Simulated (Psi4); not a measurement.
**U-r2SCAN/def2-QZVP (density fitting, sweep point 5) run of CH4N (methyl amino radical)**

What is the energy change on altering one bond length of CH4N (methyl amino radical) at U-r2SCAN/def2-QZVP (density fitting, sweep point 5)? 

The calculation is run with Psi4 1.11.

### Step 1. The molecule

The species is CH4N (6 atoms), meant as a doublet with charge 0. SMILES: `C[NH]`. The shape is that of a PBE0-D4/def2-TZVP optimisation.

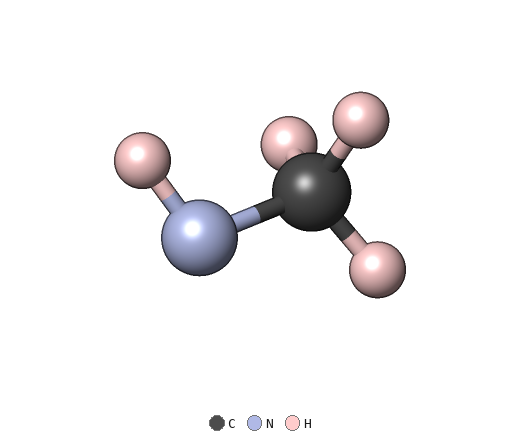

The structure, seen from a chosen angle (carbon dark grey, nitrogen light blue, hydrogen pink).

### Step 2. The energy at U-r2SCAN/def2-QZVP (density fitting, sweep point 5)

Input file input.dat:

```
memory 1600 MB

molecule mol {
  0 2
  C     -0.068100    -0.273300    -0.237300
  N     -0.284200     0.423100     0.992400
  H     -0.267300     0.373500    -1.106000
  H     -0.712900    -1.151300    -0.303700
  H      0.978900    -0.597100    -0.342200
  H      0.353600     1.225100     0.996700
  symmetry c1
}

set basis def2-QZVP
set reference uks
set puream true
set scf_type df
set dft_radial_points 99
set dft_spherical_points 590
set maxiter 150

e_tot, wfn = energy('r2scan', return_wfn=True)
```

Started as:

```
psi4 input.dat output.dat -n 1
```

output.dat:

```text
[...]
  Running in c1 symmetry.
[...]
  Nuclear repulsion =   36.269361583998482
[...]
  Multiplicity = 2
[...]
  Nalpha       = 9
  Nbeta        = 8
[...]
    Number of basis functions: 234
[...]
   @DF-UKS iter   1:   -94.90381430843493   -2.96472e-01   3.22139e-03 DIIS/ADIIS
[...]
   @DF-UKS iter   9:   -95.17982701510753   -5.15761e-08   2.57977e-07 DIIS
[...]
   @S^2 Observed:                7.561689467E-01
[...]
    Orbital Energies [Eh]
    ---------------------
    Alpha Occupied:
       1A    -14.180223     2A    -10.060678     3A     -0.853247
       4A     -0.624112     5A     -0.443105     6A     -0.415158
       7A     -0.375579     8A     -0.258866     9A     -0.246033
    Alpha Virtual:
      10A      0.031548    11A      0.067592    12A      0.104166
      13A      0.112305    14A      0.129560    15A      0.162280
      16A      0.167828    17A      0.240381    18A      0.268463
      19A      0.269019    20A      0.285116    21A      0.343674
      22A      0.351305    23A      0.368073    24A      0.378581
      25A      0.406857    26A      0.457420    27A      0.486822
[...]
  @DF-UKS Final Energy:   -95.17982701510753
   => Energetics <=
    Nuclear Repulsion Energy =             36.2693615839984815
    One-Electron Energy =                -199.3947085763598750
    Two-Electron Energy =                  81.6800499085194929
    DFT Exchange-Correlation Energy =     -13.7345299312656390
    Empirical Dispersion Energy =           0.0000000000000000
    VV10 Nonlocal Energy =                  0.0000000000000000
    Total Energy =                        -95.1798270151075343
[...]
 Multipole Moments:
 ------------------------------------------------------------------------------------
     Multipole            Electronic (a.u.)      Nuclear  (a.u.)        Total (a.u.)
 ------------------------------------------------------------------------------------
 L = 1.  Multiply by 2.5417464519 to convert [e a0] to [Debye]
 Dipole X            :         -0.4149924            0.8852400            0.4702476
 Dipole Y            :          0.5696261           -0.4528197            0.1168063
 Dipole Z            :          1.3911428           -1.9943435           -0.6032007
 Magnitude           :                                                    0.7737103
[...]
```

Wall time 1.7 min (1 thread of Intel Xeon 6975P-C (Granite Rapids), shared host); peak memory 1.3 GiB.

### Step 3. The distorted shape, same level

Input file calc.inp:

```
memory 1600 mb

molecule mol {
  0 2
  C      0.447715     0.429066    -0.184183
  N      0.231615     1.125466     1.045517
  H      0.248515     1.075866    -1.052883
  H     -0.712900    -1.151300    -0.303700
  H      1.494715     0.105266    -0.289083
  H      0.869415     1.927466     1.049817
  units angstrom
  symmetry c1
}

set {
  basis def2-QZVP
  reference uks
  puream true
  scf_type df
  dft_radial_points 99
  dft_spherical_points 590
  maxiter 150
}

energy('r2scan')
```

Started as:

```
psi4 calc.inp calc.out -n 1
```

calc.out:

```text
[...]
  Running in c1 symmetry.
[...]
  Nuclear repulsion =   34.299847500262359
[...]
  Multiplicity = 2
[...]
  Nalpha       = 9
  Nbeta        = 8
[...]
    Number of basis functions: 234
[...]
   @DF-UKS iter   1:   -94.43578368156979    4.64728e-03   4.05856e-03 ADIIS/DIIS
[...]
   @DF-UKS iter  20:   -95.05900146211233   -4.48541e-09   1.82740e-07 DIIS
[...]
   @S^2 Observed:                8.400098392E-01
[...]
    Orbital Energies [Eh]
    ---------------------
    Alpha Occupied:
       1A    -14.207093     2A    -10.117556     3A     -0.873498
       4A     -0.618984     5A     -0.459652     6A     -0.432361
       7A     -0.324684     8A     -0.265501     9A     -0.239521
    Alpha Virtual:
      10A     -0.082663    11A      0.023908    12A      0.070250
      13A      0.095541    14A      0.118969    15A      0.153287
      16A      0.180208    17A      0.231242    18A      0.239446
      19A      0.255856    20A      0.259336    21A      0.283111
      22A      0.322692    23A      0.327020    24A      0.359165
      25A      0.387662    26A      0.454215    27A      0.473479
[...]
  @DF-UKS Final Energy:   -95.05900146211233
   => Energetics <=
    Nuclear Repulsion Energy =             34.2998475002623593
    One-Electron Energy =                -195.2042271316344682
    Two-Electron Energy =                  79.3987175879410785
    DFT Exchange-Correlation Energy =     -13.5533394186813076
    Empirical Dispersion Energy =           0.0000000000000000
    VV10 Nonlocal Energy =                  0.0000000000000000
    Total Energy =                        -95.0590014621123345
[...]
 Multipole Moments:
 ------------------------------------------------------------------------------------
     Multipole            Electronic (a.u.)      Nuclear  (a.u.)        Total (a.u.)
 ------------------------------------------------------------------------------------
 L = 1.  Multiply by 2.5417464519 to convert [e a0] to [Debye]
 Dipole X            :          0.2611033            0.4665338            0.7276372
 Dipole Y            :          1.6129710           -1.0229563            0.5900147
 Dipole Z            :          1.6156011           -2.0374605           -0.4218595
 Magnitude           :                                                    1.0273941
[...]
```

It took 3 min on 1 thread of Intel Xeon 6975P-C (Granite Rapids), shared host; peak memory 1.3 GiB.

### Step 4. What came out

Level: U-r2SCAN/def2-QZVP (density fitting, sweep point 5).

| quantity | value |
| --- | --- |
| first shape: total energy | -95.17983 Eh |
| first shape: dipole moment | 1.97 D |
| first shape: HOMO energy (highest over α and β) | -6.50 eV |
| first shape: LUMO energy (lowest over α and β) | -2.97 eV |
| first shape: ⟨S²⟩ | 0.756 |
| distorted shape: total energy | -95.05900 Eh |
| distorted shape: dipole moment | 2.61 D |
| distorted shape: HOMO energy (highest over α and β) | -6.52 eV |
| distorted shape: LUMO energy (lowest over α and β) | -3.44 eV |
| distorted shape: ⟨S²⟩ | 0.840 |
| energy change with the C1–H4 bond stretched from 1.091 to 1.964 Å | 3.288 eV |

**Reading.** With the C1–H4 bond stretched from 1.091 to 1.964 Å the energy rises by 3.29 eV (76 kcal/mol). The first shape isn't relaxed at this level, so the change isn't measured from a minimum.
